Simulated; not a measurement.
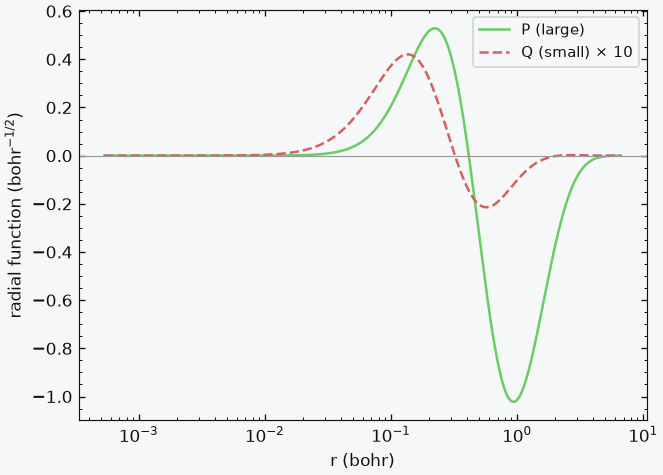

Pu⁵⁺ (Z = 94, 89 electrons) in the configuration [Rn] 5f2 6d1 (5f5/2: 2, 6d3/2: 1). Method: Dirac Kohn-Sham, relativistic LDA (MacDonald-Vosko exchange, VWN5 correlation), spin-unpolarised, spherical densities, finite nucleus; computed with the in-house radial solver.

The plot shows the large and small radial components of the 5f5/2 spinor.

### Describe it and give its main numbers.

The spinor has κ = 3: the large component has l = 3 and 1 radial node (r = 0.414 bohr), the small one has l = 2. The small component carries 0.044 % of the norm; ⟨r⟩ = 1.14 bohr and the eigenvalue is −64.4 eV.

Timing: the run behind this took 0.2 s on one thread (processor not recorded).
